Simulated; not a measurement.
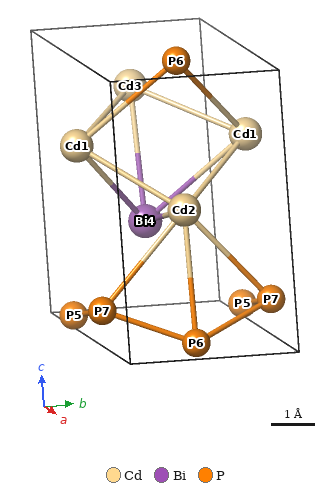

The input geometry (ball-and-stick view of the cell of the calculation, set on other vectors, seen slightly off an axis; atoms are numbered from 1 in the order of the input). An atom can appear more than once, as a periodic image.

# Cd₃BiP₃: geometry relaxation (part 1 of 2)

- system: Cd₃BiP₃ (Pm, 7 atoms in the cell)
- method: DFT, r2SCAN+rVV10, plane waves, PAW

The structure was built on a prototype by a generator; it need not be a known phase. The run did not end well. The geometry comes from this level: PBEsol. Figures and captions count atoms from 1; the log counts them from 0 in places.

### Input file
```yaml
crystal:
  lattice:
    - [6.555273167, 0.0, -0.6528686071]
    - [0.0, 4.1372871945, 0.0]
    - [-0.7619402918, 0.0, 5.8391384819]
  atoms:
    - { symbol: Cd, position: [0.681754704, 0.0, 0.4971914541] }
    - { symbol: Cd, position: [0.4770421385, 0.5, 0.7380054691] }
    - { symbol: Cd, position: [-0.1913140153, 0.5, 0.1393696903] }
    - { symbol: Bi, position: [0.3416739191, 0.5, 0.2108726409] }
    - { symbol: P, position: [1.0444106839, 0.0, 0.297070072] }
    - { symbol: P, position: [1.0121445579, 0.5, 0.7706624629] }
    - { symbol: P, position: [0.1302870119, 0.0, 0.6801762007] }
kpoints:
  mp_grid: { grid: [4, 6, 4] }
hamiltonian:
  xc: r2scan
  dispersion: rvv10
scf:
  occupations: { method: fermi_dirac, width: 0.03 }
relax:
  f_tol: 0.01
  cell: {}
  max_steps: 120
```

Command:
```bash
dft run input.yaml --threads 4 --pin off --max-ram 4608MiB --backend cpu --events-out ev --progress --plain --runs-dir out
```

### Output
```
Engine: dft, aarch64-unknown-linux-gnu
Pseudopotentials: kind: paw
Pseudopotential: Cd, paw, valence charge 20, recommended cutoff 500 eV (meta_gga), Cd.paw
Pseudopotential: Bi, paw, valence charge 15, recommended cutoff 500 eV (meta_gga), Bi.paw
Pseudopotential: P, paw, valence charge 5, recommended cutoff 500 eV (meta_gga), P.paw
Functional definition: r2SCAN+rVV10
  parameter k0 = 0.174
  parameter k1 = 0.065
  parameter a1 = 4.9479
  exchange = r2scan_x(k0 = k0, k1 = k1, a1 = a1)
  correlation = r2scan_c + rvv10(11.95, 0.0093)
Crystal: 7 atoms, lattice volume = 156.305 Å³
Basis set: ecut = 500 eV, 3965 PW (Γ), exchange–correlation on 216×144×200 points (64 copies of the dense FFT grid, shifted against one another)
Bands: 54, of which v1, the nominal top of the filled ones, is band 45 counted from 1 (44 counted from 0)
Symmetry: 2 space group operations
Space group: Pm (ITA 6), of the structure as read, at distance tolerance 5.4e-5 Å
k-points: 40 of 96 (time reversal used)
Non-local potential: Cd, projectors of the file, l = 0: 3, l = 1: 2, l = 2: 2, l = 3: 1
Non-local potential: Bi, projectors of the file, l = 0: 2, l = 1: 2, l = 2: 2, l = 3: 2
Non-local potential: P, projectors of the file, l = 0: 2, l = 1: 2, l = 2: 2
PAW form: soft (Blöchl's): semilocal exchange-correlation on the pseudo side does not see the compensation charge
rVV10 density: all electrons in the spheres
PAW frozen core: Cd, regenerated for the run's functional (the file was generated under x = pbe(κ = 0.804, μ = 0.2195149727645171), c = pbe(β = 0.06672455060314922))
PAW frozen core: Bi, regenerated for the run's functional (the file was generated under x = pbe(κ = 0.804, μ = 0.2195149727645171), c = pbe(β = 0.06672455060314922))
PAW frozen core: P, regenerated for the run's functional (the file was generated under x = pbe(κ = 0.804, μ = 0.2195149727645171), c = pbe(β = 0.06672455060314922))
PAW one-centre angular grid: Cd, 590 points (default); XC on 160 Gauss nodes
PAW one-centre angular grid: Bi, 590 points (default); XC on 160 Gauss nodes
PAW one-centre angular grid: P, 302 points (default); XC on 160 Gauss nodes
Initial density: superposition of atomic densities (neutral atoms: chi_scale 0, normalization atom), corrected by the library's trained network
Initial wavefunctions: pseudopotential atomic-orbital guess
Functional: x = r2scan, c = r2scan + rvv10(b = 11.95, C = 0.0093); τ floored in thin density (d = 2e-4 eV/Å³)
SCF iter   1: F=—  HF=-39481.311631 eV  |F-HF|=—  |Δ(HF+E_count)|=         —  Δρ=5.82e-3  dr2=4.16e-2  dr2_τ=3.32e-2  ethr=1.77e-3  ⟨swp⟩=8.5  Hψ=9513  notcnv=0  defer=10
preconditioner: auto → LDOS  [metal: Δε(μ)=0.059 eV  Ē_g=13.116 eV  σ=0.030 eV  W_gap=0.45  n_scr=40 (ndim 8)  ℏωp=24.1 eV  f_vac=0.015  D(μ)=1.94/eV (n_scr^D=6)  β→1.0]
SCF iter   2: F=—  HF=-39481.364738 eV  |F-HF|=—  |Δ(HF+E_count)|=   5.31e-2  Δρ=2.49e-3  dr2=1.34e-2  dr2_τ=3.77e-4  ethr=4.63e-5  ⟨swp⟩=3.0  Hψ=4612  notcnv=0  defer=98
SCF iter   3: F=—  HF=-39481.362186 eV  |F-HF|=—  |Δ(HF+E_count)|=   2.55e-3  Δρ=1.31e-3  dr2=2.87e-3  dr2_τ=1.08e-4  ethr=1.49e-5  ⟨swp⟩=2.0  Hψ=3884  notcnv=0  defer=98
SCF iter   4: F=—  HF=-39481.361472 eV  |F-HF|=—  |Δ(HF+E_count)|=   7.13e-4  Δρ=2.07e-4  dr2=8.03e-5  dr2_τ=1.16e-5  ethr=3.19e-6  ⟨swp⟩=2.2  Hψ=3792  notcnv=0  defer=98
SCF iter   5: F=—  HF=-39481.361559 eV  |F-HF|=—  |Δ(HF+E_count)|=   8.64e-5  Δρ=6.99e-5  dr2=9.34e-6  dr2_τ=4.34e-7  ethr=8.92e-8  ⟨swp⟩=2.8  Hψ=3488  notcnv=0  defer=98
SCF iter   6: F=—  HF=-39481.361559 eV  |F-HF|=—  |Δ(HF+E_count)|=   5.09e-7  Δρ=1.87e-5  dr2=8.86e-7  dr2_τ=3.88e-8  ethr=1.04e-8  ⟨swp⟩=2.0  Hψ=3104  notcnv=0  defer=98
SCF iter   7: F=—  HF=-39481.361559 eV  |F-HF|=—  |Δ(HF+E_count)|=   2.90e-7  Δρ=6.77e-6  dr2=1.46e-7  dr2_τ=5.70e-9  ethr=9.84e-10  ⟨swp⟩=2.6  Hψ=3193  notcnv=0  defer=98
SCF iter   8: F=-39481.361559 eV  HF=-39481.361559 eV  |F-HF|=1.38e-9  |Δ(HF+E_count)|=   1.21e-8  Δρ=2.14e-6  dr2=1.22e-8  dr2_τ=3.82e-10  ethr=1.11e-10  ⟨swp⟩=5.5  Hψ=7541  notcnv=0
SCF 1 converged in 8 iterations: F = -39481.361559 eV  dr2 = 1.22e-8
  greatest PAW one-centre occupation: 1.001 electrons in one spin orbital (limit 2), on the Cd atom at site 0 (counted from 0), in its partial waves of l = 1
relax step   1: F+E_penalty+E_count = -39481.36155942 eV  Δ(F+E_penalty+E_count) = +0.000e0 eV  max|allowed force component| = 1.545e-1 eV/Å  Δτ_max = 0.0000 Å  P = +1.111 GPa  Ω = 156.305 Å³  (8 SCF iters, dr2 threshold 1.00e-7 eV, accepted)
Crystal: 7 atoms, lattice volume = 160.972 Å³
Basis set: ecut = 500 eV, 4099 PW (Γ), exchange–correlation on 216×144×200 points (64 copies of the dense FFT grid, shifted against one another)
rVV10 density: all electrons in the spheres
Initial density: handed on by an earlier stage of this run
Initial wavefunctions: those handed on with the density
iter 1 solved again at ethr=1.22e-5 eV; its pass at ethr=3.10e-3 eV (dr2=1.10e-2 eV) is discarded
SCF iter   1: F=—  HF=-39481.214708 eV  |F-HF|=—  |Δ(HF+E_count)|=         —  Δρ=2.19e-3  dr2=1.15e-2  dr2_τ=1.58e-1  ethr=1.22e-5  ⟨swp⟩=3.1  Hψ=10769  notcnv=0
preconditioner: auto → LDOS  [metal: Δε(μ)=0.067 eV  Ē_g=12.997 eV  σ=0.030 eV  W_gap=0.49  n_scr=40 (ndim 8)  ℏωp=23.8 eV  f_vac=0.018  D(μ)=1.87/eV (n_scr^D=6)  β→1.0]
SCF iter   2: F=—  HF=-39481.375805 eV  |F-HF|=—  |Δ(HF+E_count)|=   1.61e-1  Δρ=2.68e-3  dr2=1.36e-2  dr2_τ=2.08e-4  ethr=1.22e-5  ⟨swp⟩=3.1  Hψ=4625  notcnv=0
SCF iter   3: F=—  HF=-39481.372357 eV  |F-HF|=—  |Δ(HF+E_count)|=   3.45e-3  Δρ=8.81e-4  dr2=2.06e-3  dr2_τ=2.66e-5  ethr=1.22e-5  ⟨swp⟩=2.0  Hψ=3290  notcnv=0
SCF iter   4: F=—  HF=-39481.372107 eV  |F-HF|=—  |Δ(HF+E_count)|=   2.49e-4  Δρ=4.06e-4  dr2=3.21e-4  dr2_τ=5.74e-6  ethr=2.29e-6  ⟨swp⟩=2.0  Hψ=2543  notcnv=0
SCF iter   5: F=—  HF=-39481.372168 eV  |F-HF|=—  |Δ(HF+E_count)|=   6.00e-5  Δρ=1.17e-4  dr2=5.55e-5  dr2_τ=9.62e-7  ethr=3.56e-7  ⟨swp⟩=2.0  Hψ=3484  notcnv=0
SCF iter   6: F=—  HF=-39481.372155 eV  |F-HF|=—  |Δ(HF+E_count)|=   1.23e-5  Δρ=3.53e-5  dr2=3.00e-6  dr2_τ=7.27e-8  ethr=6.16e-8  ⟨swp⟩=2.8  Hψ=3639  notcnv=0
SCF iter   7: F=-39481.372155 eV  HF=-39481.372155 eV  |F-HF|=2.20e-8  |Δ(HF+E_count)|=   5.92e-7  Δρ=8.03e-6  dr2=9.35e-8  dr2_τ=6.07e-9  ethr=7.78e-10  ⟨swp⟩=6.0  Hψ=7776  notcnv=0
SCF 2 converged in 7 iterations: F = -39481.372155 eV  dr2 = 9.35e-8
relax step   2: F+E_penalty+E_count = -39481.37215469 eV  Δ(F+E_penalty+E_count) = -1.060e-2 eV  max|allowed force component| = 1.543e-1 eV/Å  Δτ_max = 0.0312 Å  P = -0.624 GPa  Ω = 160.972 Å³  energy of the carried Pulay correction = -1.547e-3 eV  (7 SCF iters, dr2 threshold 7.00e-7 eV, accepted)
[... from here on the SCF iterations and repeated set-up lines of each step are left out, up to the last step ...]
SCF 3 converged in 6 iterations: F = -39481.378932 eV  dr2 = 1.64e-7
relax step   3: F+E_penalty+E_count = -39481.37893196 eV  Δ(F+E_penalty+E_count) = -6.777e-3 eV  max|allowed force component| = 6.471e-2 eV/Å  Δτ_max = 0.0154 Å  P = -0.180 GPa  Ω = 159.882 Å³  energy of the carried Pulay correction = -1.189e-3 eV  (6 SCF iters, dr2 threshold 7.00e-7 eV, accepted)
SCF 4 converged in 7 iterations: F = -39481.382256 eV  dr2 = 9.14e-8
relax step   4: F+E_penalty+E_count = -39481.38225584 eV  Δ(F+E_penalty+E_count) = -3.324e-3 eV  max|allowed force component| = 5.613e-2 eV/Å  Δτ_max = 0.0239 Å  P = -0.030 GPa  Ω = 159.687 Å³  energy of the carried Pulay correction = -1.125e-3 eV  (7 SCF iters, dr2 threshold 2.62e-7 eV, accepted)
SCF 5 converged in 7 iterations: F = -39481.385048 eV  dr2 = 1.86e-7
relax step   5: F+E_penalty+E_count = -39481.38504843 eV  Δ(F+E_penalty+E_count) = -2.793e-3 eV  max|allowed force component| = 6.081e-2 eV/Å  Δτ_max = 0.0329 Å  P = +0.064 GPa  Ω = 160.002 Å³  energy of the carried Pulay correction = -1.229e-3 eV  (7 SCF iters, dr2 threshold 1.97e-7 eV, accepted)
SCF 6 converged in 7 iterations: F = -39481.387981 eV  dr2 = 4.90e-8
relax step   6: F+E_penalty+E_count = -39481.38798133 eV  Δ(F+E_penalty+E_count) = -2.933e-3 eV  max|allowed force component| = 8.586e-2 eV/Å  Δτ_max = 0.0267 Å  P = +0.091 GPa  Ω = 160.432 Å³  energy of the carried Pulay correction = -1.370e-3 eV  (7 SCF iters, dr2 threshold 2.31e-7 eV, accepted)
SCF 7 converged in 8 iterations: F = -39481.393892 eV  dr2 = 4.47e-8
relax step   7: F+E_penalty+E_count = -39481.39389151 eV  Δ(F+E_penalty+E_count) = -5.910e-3 eV  max|allowed force component| = 4.050e-1 eV/Å  Δτ_max = 0.1952 Å  P = +0.157 GPa  Ω = 163.397 Å³  energy of the carried Pulay correction = -2.333e-3 eV  (8 SCF iters, dr2 threshold 4.61e-7 eV, accepted)
SCF 8 converged in 7 iterations: F = -39481.408650 eV  dr2 = 4.70e-7
relax step   8: F+E_penalty+E_count = -39481.40864992 eV  Δ(F+E_penalty+E_count) = -1.476e-2 eV  max|allowed force component| = 1.385e-1 eV/Å  Δτ_max = 0.0675 Å  P = -0.194 GPa  Ω = 163.236 Å³  energy of the carried Pulay correction = -2.281e-3 eV  (7 SCF iters, dr2 threshold 7.00e-7 eV, accepted)
SCF 9 converged in 7 iterations: F = -39481.429275 eV  dr2 = 5.51e-7
relax step   9: F+E_penalty+E_count = -39481.42927503 eV  Δ(F+E_penalty+E_count) = -2.063e-2 eV  max|allowed force component| = 3.903e-1 eV/Å  Δτ_max = 0.1550 Å  P = +0.070 GPa  Ω = 164.228 Å³  energy of the carried Pulay correction = -2.599e-3 eV  (7 SCF iters, dr2 threshold 7.00e-7 eV, accepted)
SCF 10 converged in 8 iterations: F = -39481.470011 eV  dr2 = 2.13e-7
relax step  10: F+E_penalty+E_count = -39481.47001129 eV  Δ(F+E_penalty+E_count) = -4.074e-2 eV  max|allowed force component| = 6.392e-1 eV/Å  Δτ_max = 0.1785 Å  P = +1.233 GPa  Ω = 163.474 Å³  energy of the carried Pulay correction = -2.357e-3 eV  (8 SCF iters, dr2 threshold 7.00e-7 eV, accepted)
SCF 11 converged in 8 iterations: F = -39481.560353 eV  dr2 = 1.04e-7
relax step  11: F+E_penalty+E_count = -39481.56035329 eV  Δ(F+E_penalty+E_count) = -9.034e-2 eV  max|allowed force component| = 4.279e-1 eV/Å  Δτ_max = 0.1296 Å  P = +1.308 GPa  Ω = 163.940 Å³  energy of the carried Pulay correction = -2.507e-3 eV  (8 SCF iters, dr2 threshold 7.00e-7 eV, accepted)
SCF 12 converged in 8 iterations: F = -39481.620730 eV  dr2 = 5.57e-7
relax step  12: F+E_penalty+E_count = -39481.62073045 eV  Δ(F+E_penalty+E_count) = -6.038e-2 eV  max|allowed force component| = 2.693e-1 eV/Å  Δτ_max = 0.1717 Å  P = -0.900 GPa  Ω = 171.327 Å³  energy of the carried Pulay correction = -4.822e-3 eV  (8 SCF iters, dr2 threshold 7.00e-7 eV, accepted)
SCF 13 converged in 8 iterations: F = -39481.556838 eV  dr2 = 1.46e-7
relax step  13: F+E_penalty+E_count = -39481.55683767 eV  Δ(F+E_penalty+E_count) = +6.389e-2 eV  max|allowed force component| = 6.637e-1 eV/Å  Δτ_max = 0.1979 Å  P = -0.646 GPa  Ω = 168.787 Å³  energy of the carried Pulay correction = -4.038e-3 eV  (8 SCF iters, dr2 threshold 7.00e-7 eV, rejected (line search))
SCF 14 converged in 12 iterations: F = -39481.657943 eV  dr2 = 2.78e-11
relax step  14: F+E_penalty+E_count = -39481.65794342 eV  Δ(F+E_penalty+E_count) = -3.721e-2 eV  max|allowed force component| = 1.068e-1 eV/Å  Δτ_max = 0.0990 Å  P = -0.218 GPa  Ω = 167.835 Å³  energy of the carried Pulay correction = -3.741e-3 eV  (12 SCF iters, accepted)
SCF 15 converged in 7 iterations: F = -39481.670367 eV  dr2 = 3.86e-7
relax step  15: F+E_penalty+E_count = -39481.67036666 eV  Δ(F+E_penalty+E_count) = -1.242e-2 eV  max|allowed force component| = 6.467e-2 eV/Å  Δτ_max = 0.0570 Å  P = +0.126 GPa  Ω = 167.323 Å³  energy of the carried Pulay correction = -3.580e-3 eV  (7 SCF iters, dr2 threshold 7.00e-7 eV, accepted)
SCF 16 converged in 9 iterations: F = -39481.682748 eV  dr2 = 3.29e-8
relax step  16: F+E_penalty+E_count = -39481.68274784 eV  Δ(F+E_penalty+E_count) = -1.238e-2 eV  max|allowed force component| = 1.955e-1 eV/Å  Δτ_max = 0.1463 Å  P = +0.333 GPa  Ω = 167.377 Å³  energy of the carried Pulay correction = -3.597e-3 eV  (9 SCF iters, dr2 threshold 2.61e-7 eV, accepted)
SCF 17 converged in 7 iterations: F = -39481.693136 eV  dr2 = 2.62e-7
relax step  17: F+E_penalty+E_count = -39481.69313635 eV  Δ(F+E_penalty+E_count) = -1.039e-2 eV  max|allowed force component| = 1.291e-1 eV/Å  Δτ_max = 0.0695 Å  P = +0.138 GPa  Ω = 167.907 Å³  energy of the carried Pulay correction = -3.763e-3 eV  (7 SCF iters, dr2 threshold 7.00e-7 eV, accepted)
SCF 18 converged in 8 iterations: F = -39481.693400 eV  dr2 = 2.20e-7
relax step  18: F+E_penalty+E_count = -39481.69339993 eV  Δ(F+E_penalty+E_count) = -2.636e-4 eV  max|allowed force component| = 1.151e-1 eV/Å  Δτ_max = 0.0694 Å  P = +0.004 GPa  Ω = 168.921 Å³  energy of the carried Pulay correction = -4.079e-3 eV  (8 SCF iters, dr2 threshold 7.00e-7 eV, accepted)
SCF 19 converged in 8 iterations: F = -39481.700999 eV  dr2 = 3.69e-7
relax step  19: F+E_penalty+E_count = -39481.70099894 eV  Δ(F+E_penalty+E_count) = -7.599e-3 eV  max|allowed force component| = 8.868e-2 eV/Å  Δτ_max = 0.1195 Å  P = -0.038 GPa  Ω = 168.290 Å³  energy of the carried Pulay correction = -3.883e-3 eV  (8 SCF iters, dr2 threshold 7.00e-7 eV, accepted)
SCF 20 converged in 7 iterations: F = -39481.706119 eV  dr2 = 8.77e-8
relax step  20: F+E_penalty+E_count = -39481.70611919 eV  Δ(F+E_penalty+E_count) = -5.120e-3 eV  max|allowed force component| = 5.990e-2 eV/Å  Δτ_max = 0.0328 Å  P = +0.083 GPa  Ω = 168.004 Å³  energy of the carried Pulay correction = -3.794e-3 eV  (7 SCF iters, dr2 threshold 4.91e-7 eV, accepted)
SCF 21 converged in 8 iterations: F = -39481.717884 eV  dr2 = 2.37e-7
relax step  21: F+E_penalty+E_count = -39481.71788430 eV  Δ(F+E_penalty+E_count) = -1.177e-2 eV  max|allowed force component| = 7.980e-2 eV/Å  Δτ_max = 0.0544 Å  P = -0.033 GPa  Ω = 168.600 Å³  energy of the carried Pulay correction = -3.979e-3 eV  (8 SCF iters, dr2 threshold 6.13e-7 eV, accepted)
Crystal: 7 atoms, lattice volume = 168.617 Å³
Basis set: ecut = 500 eV, 4317 PW (Γ), exchange–correlation on 216×144×200 points (64 copies of the dense FFT grid, shifted against one another)
rVV10 density: all electrons in the spheres
iter 1 solved again at ethr=7.14e-5 eV; its pass at ethr=3.10e-3 eV (dr2=6.43e-2 eV) is discarded
SCF iter   1: F=—  HF=-39480.706677 eV  |F-HF|=—  |Δ(HF+E_count)|=         —  Δρ=5.61e-3  dr2=6.57e-2  dr2_τ=2.63e0  ethr=7.14e-5  ⟨swp⟩=3.0  Hψ=10971  notcnv=0
preconditioner: auto → LDOS  [insulator: Δε(μ)=0.074 eV  Ē_g=10.657 eV  σ=0.030 eV  W_gap=0.53  n_scr=42 (ndim 8)  ℏωp=21.4 eV  f_vac=0.022  D(μ)=2.49/eV (n_scr^D=10)  ε∞_Penn≈5.0  β→1.0]
SCF iter   2: F=—  HF=-39481.757569 eV  |F-HF|=—  |Δ(HF+E_count)|=    1.05e0  Δρ=5.23e-3  dr2=9.00e-2  dr2_τ=1.68e-3  ethr=7.14e-5  ⟨swp⟩=4.5  Hψ=5181  notcnv=0
SCF iter   3: F=—  HF=-39481.738044 eV  |F-HF|=—  |Δ(HF+E_count)|=   1.95e-2  Δρ=2.25e-3  dr2=1.13e-2  dr2_τ=1.71e-4  ethr=7.14e-5  ⟨swp⟩=2.9  Hψ=3488  notcnv=0
SCF iter   4: F=—  HF=-39481.737879 eV  |F-HF|=—  |Δ(HF+E_count)|=   1.65e-4  Δρ=6.55e-4  dr2=1.03e-3  dr2_τ=4.89e-5  ethr=1.25e-5  ⟨swp⟩=2.1  Hψ=3539  notcnv=0  defer=5
SCF iter   5: F=—  HF=-39481.737895 eV  |F-HF|=—  |Δ(HF+E_count)|=   1.58e-5  Δρ=3.35e-4  dr2=2.72e-4  dr2_τ=7.48e-6  ethr=1.14e-6  ⟨swp⟩=2.9  Hψ=3787  notcnv=0  defer=5
SCF iter   6: F=—  HF=-39481.737921 eV  |F-HF|=—  |Δ(HF+E_count)|=   2.63e-5  Δρ=1.41e-4  dr2=4.91e-5  dr2_τ=8.60e-7  ethr=3.02e-7  ⟨swp⟩=2.6  Hψ=3366  notcnv=0  defer=5
SCF iter   7: F=—  HF=-39481.737919 eV  |F-HF|=—  |Δ(HF+E_count)|=   2.37e-6  Δρ=2.97e-5  dr2=3.12e-6  dr2_τ=1.02e-7  ethr=5.45e-8  ⟨swp⟩=2.0  Hψ=3048  notcnv=0  defer=5
SCF iter   8: F=-39481.737919 eV  HF=-39481.737919 eV  |F-HF|=2.48e-7  |Δ(HF+E_count)|=   6.03e-9  Δρ=1.48e-5  dr2=5.29e-7  dr2_τ=9.33e-9  ethr=6.44e-10  ⟨swp⟩=4.0  Hψ=9775  notcnv=0
SCF 22 converged in 8 iterations: F = -39481.737919 eV  dr2 = 5.29e-7
relax step  22: F+E_penalty+E_count = -39481.73791868 eV  Δ(F+E_penalty+E_count) = -2.003e-2 eV  max|allowed force component| = 1.216e-1 eV/Å  Δτ_max = 0.1005 Å  P = +0.007 GPa  Ω = 168.617 Å³  energy of the carried Pulay correction = -3.985e-3 eV  (8 SCF iters, dr2 threshold 5.79e-7 eV, accepted)
```

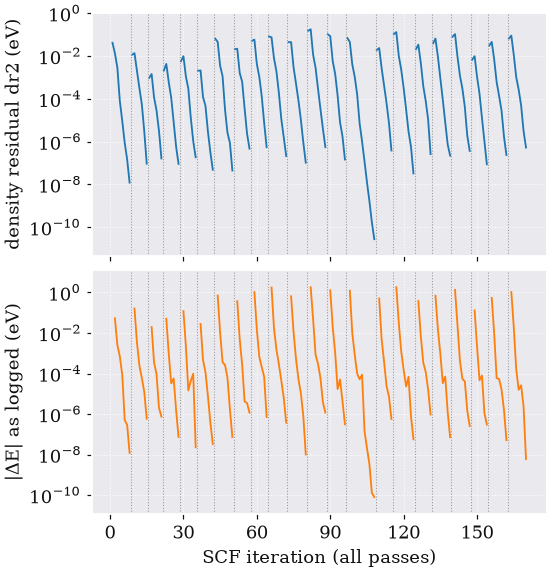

Convergence of the self-consistent field: density residual dr2 and size of the energy change against the SCF iteration. The dotted lines part the SCF passes of the relaxation: geometry steps, rejected trials and re-solves on a re-selected basis. The 22 passes take 6 to 12 iterations each, 170 in all.

Cost: the r2SCAN+rVV10 relaxation behind this (7 atoms in its input) was stopped at its time limit after 7.7 min of wall time on 4 threads of Arm Neoverse V2, with a peak memory of 1.2 GiB. The host was shared, so the time is rough. The program was a development build.
